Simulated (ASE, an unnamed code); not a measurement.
**What do other settings change for Σ19 (111) twist boundary in ZnCu (456 atoms)?**

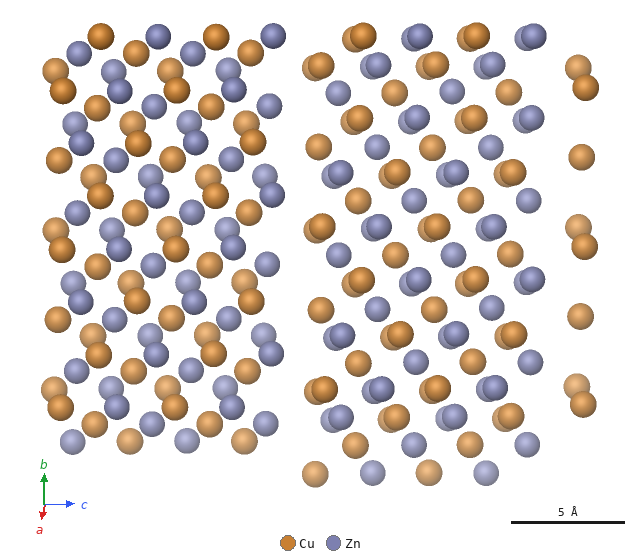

The cell (copper orange, zinc blue). Drawn is a slice 7 Å thick, seen along the normal of the bc plane.

The cell holds 456 atoms: 228 Cu and 228 Zn. Its edges and angles: a = 18.185 Å, b = 18.185 Å, c = 23.358 Å, α = 90.0°, β = 90.0°, γ = 120.0°. It derives from ZnCu (CsCl-type). CsCl-type ZnCu (a = 2.95 Å); two grains turned against each other by 46.83 deg about [111]; 1 x 1 coincidence cells, 2 lattice periods a grain, two boundaries a cell, upper grain shifted by [0, 0.524] of the boundary cell and opened by 1.46 Å, no atom removed; not relaxed, displaced by a Gaussian of 0.02 Å. Regions: lower grain, 228 atoms (114 Cu and 114 Zn); upper grain, 228 atoms (114 Cu and 114 Zn).

Geometry: as built.

Reference run: Kohn-Sham DFT, PBE, PAW (set soft_2), plane waves (unnamed code), cutoff 420 eV, Γ point, fermi-dirac smearing of 0.1 eV.

| Quantity | Value |
| --- | --- |
| r.m.s. force component | 0.2174 eV/Å |
| pressure | -1.188 GPa |
| spacing of highest filled and lowest empty level | 0.0446 eV |
| SCF cycles | 11 |
| time | 21 s on 1 × NVIDIA GB200 with 32 threads of Arm Neoverse V2, shared host |

Q: Estimate how much each variant changes the results, and its time and memory.
- functional r2SCAN (500 eV)
- support functions medium
- cutoff 250 eV
- cutoff 200 eV
- accuracy high
- dispersion D4

Each row is set against the plane-wave reference (Kohn-Sham DFT, PBE, PAW (set soft_2), plane waves; r.m.s. force component 0.217 eV/Å). Energies are set beside the reference only for runs with its functional, potentials and electron count. The program adds a Pulay correction for the finite basis to its stress, so pressure follows the cutoff otherwise than in a code without one. Times are for 1 × NVIDIA GB200 with 32 threads of Arm Neoverse V2, shared host. The reference's time includes ELF and grids, which some other runs skip.

| run | Δ force, r.m.s. (meV/Å) | share of r.m.s. force (%) | Δ energy (meV/atom) | Δ pressure (GPa) | cycles | time | host memory (GiB) | planned on the GPU (GiB) |
| --- | --- | --- | --- | --- | --- | --- | --- | --- |
| reference | - | - | - | - | 11 | 21 s | 5.7 | 55 |
| functional r2SCAN (500 eV) | 55.9 | 25.7 | - | -4.70 | 14 | 33 s | 6.9 | 70 |
| support functions medium | 1.99 | 0.913 | -2.96 | 0.0078 | 23 | 49 s | 5.6 | 18 |
| cutoff 250 eV | 44.4 | 20.4 | 1799 | 0.160 | 13 | 13 s | 3.7 | 30 |
| cutoff 200 eV | 98.9 | 45.5 | 10996 | 1.84 | 15 | 12 s | 3.6 | 25 |
| accuracy high | 0.002 | 9.0e-4 | 0 | 0 | 13 | 21 s | 5.9 | 56 |
| dispersion D4 | 21.2 | 9.76 | - | -4.17 | 11 | 21 s | 5.7 | 55 |

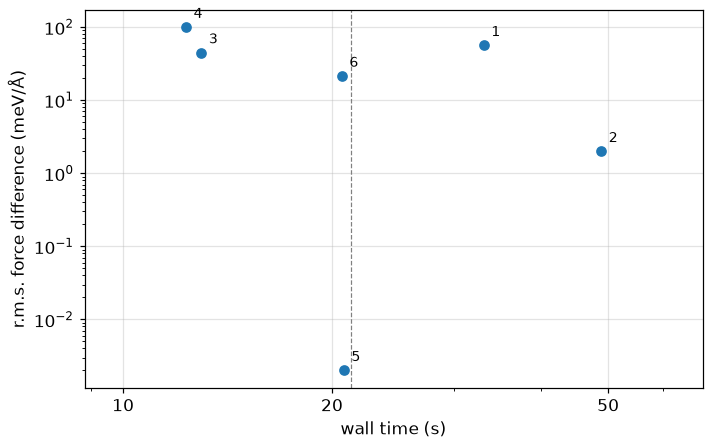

Force difference from the reference against wall time; the dashed line marks the reference's time. Points: 1 functional r2SCAN (500 eV); 2 support functions medium; 3 cutoff 250 eV; 4 cutoff 200 eV; 5 accuracy high; 6 dispersion D4.

Among the changes of functional, dispersion, potentials or spin set against this reference, functional r2SCAN (500 eV) moves the forces most, by 56 meV/Å r.m.s. (26 %). Among numerical settings the force difference runs from 0.002 meV/Å (accuracy high) to 99 meV/Å (cutoff 200 eV). At 456 atoms the run with support functions medium takes roughly 2.3 times the time of plane waves (whose run also made extra analyses, so the like-for-like ratio is larger), in 23 SCF cycles against 11. Differences between support functions and plane waves include what basis error the plane-wave run still has. 

[Hosts, paths, dates, database ids (printed as entryN), source tags and the programs' standing remarks are cut or masked in the printed files.]
